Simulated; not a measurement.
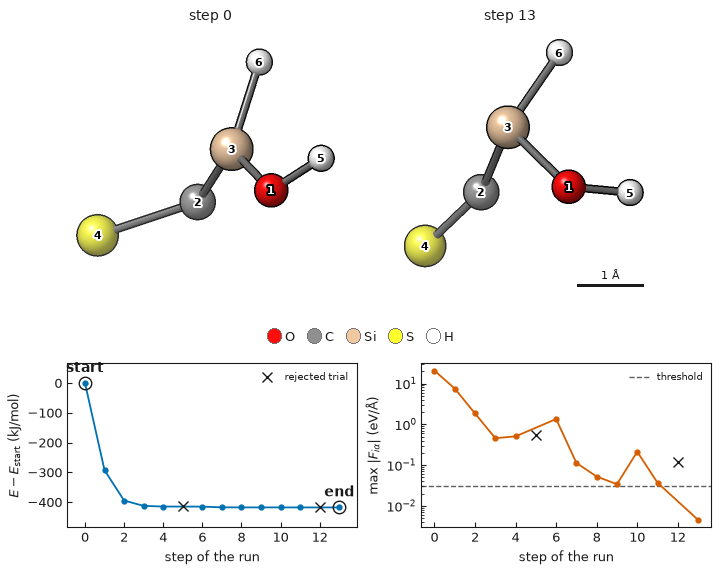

First and last geometry of a relaxation of CH2OSSi, with the history of the run. The picture is a ball-and-stick view, seen from a free direction.



All numbers below come from an electronic-structure code, RKS PBE-D4/def2-SVP. Settings: force threshold 0.03 eV/Å; at most 250 steps.

### What do the curves and the structures tell?

It converged. The atom that moves furthest after the best rigid fit is H5 (0.64 Å). By element the largest moves are H 0.64 Å, Si 0.51 Å, S 0.47 Å, C 0.35 Å, O 0.23 Å. Some distances before and after: Si3–H5 1.916 → 2.288 Å, O1–Si3 1.340 → 1.693 Å, C2–S4 1.800 → 1.565 Å, Si3–H6 1.420 → 1.518 Å. Bond angles that change, for instance: Si3–C2–S4 138.1° → 159.1°, O1–Si3–C2 123.9° → 110.2°, C2–Si3–H6 111.9° → 101.9°. After 11 accepted moves (13 points after the start) the energy has fallen by 417.5 kJ/mol. The largest force component goes from 21 to 0.0045 eV/Å. The line search rejected the trial steps at points 5, 12 of the run, counted from 0.

| step | E − E(0), kJ/mol | largest force component, eV/Å | note |
| --- | --- | --- | --- |
| 0 | 0.00 | 20.6942 |  |
| 1 | -292.53 | 7.5189 |  |
| 2 | -394.44 | 1.8442 |  |
| 3 | -412.22 | 0.4564 |  |
| 4 | -414.49 | 0.5059 |  |
| 5 | -413.44 | 0.5312 | rejected |
| 6 | -414.76 | 1.3445 |  |
| 7 | -417.14 | 0.1130 |  |
| 8 | -417.34 | 0.0523 |  |
| 9 | -417.41 | 0.0340 |  |
| 10 | -417.43 | 0.2126 |  |
| 11 | -417.47 | 0.0369 |  |
| 12 | -417.43 | 0.1208 | rejected |
| 13 | -417.48 | 0.0045 |  |

Cost: a run of the calculation behind this (6 atoms in its input) needed 19 s (wall time) on 2 threads of Arm Neoverse V2. Launch command: `dft run in.yaml --threads 2 --pin off --events-out ev --progress --plain --max-ram 4352MiB`. The host was shared with other jobs. The program was a development build.
